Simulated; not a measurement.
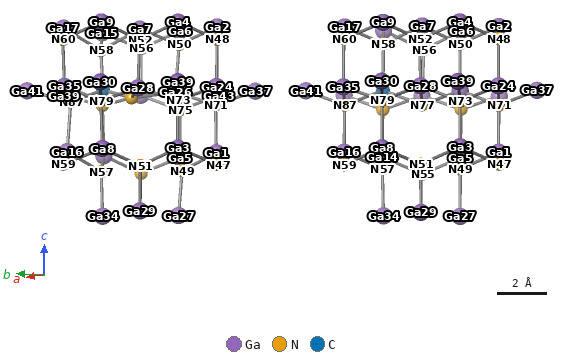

Two geometries of a defect cell of composition Ga$_{46}$N$_{48}$C (cell charge −2), drawn at one scale. One is the start of a relaxation, the other its converged end. A ball-and-stick model of the atoms within 5.0 Å of the atom that moves most (axes of the cell of the calculation (origin shifted)), seen from a free direction.

Method: DFT, PBEsol, PAW, plane waves. (plane-wave cutoff 420 eV; k-point mesh 1 × 1 × 1; mesh shifted by (0.25, 0.25, 0.25); collinear spin; atoms relaxed in a fixed cell; force threshold 0.03 eV/Å; at most 80 steps)

Which one is relaxed?

The left one is the relaxed one. The energy falls by 6.403 eV per cell of the calculation in 7 geometry steps. Largest force component: 2.7 eV/Å at the start, 0.029 eV/Å at the end. The atom that moves furthest is an N atom (0.53 Å roughly along [3 2 2]). Largest moves by element: N 0.53 Å, Ga 0.22 Å, C 0.05 Å. The lattice vectors keep their values. Some distances before and after: C–N 1.946 → 1.418 Å, C–N 1.982 → 1.606 Å, C–N 1.933 → 1.598 Å, C–N 1.931 → 1.643 Å. Among the angles between lasting bonds that change: N–Ga–N 106.5° → 124.4°, N–Ga–N 108.6° → 123.4°, Ga–N–Ga 109.1° → 99.9°. The program noted that the starting moments weren't kept.

Limits of the set-up: the cell is charged, on a uniform background, and energies carry no finite-size correction.

Cost: the PBEsol relaxation behind this (95 atoms in its input) took 56 s (wall time) on one NVIDIA H100 GPU, with 11 threads of AMD EPYC 7R13. Command: `dft run in.yaml --threads 11 --pin off --max-ram 161500MiB --runs-dir r --events-out ev --progress --plain --backend cuda --devices 0, --max-vram 75GiB`. The host was shared, so the time is rough. The program was a development build.
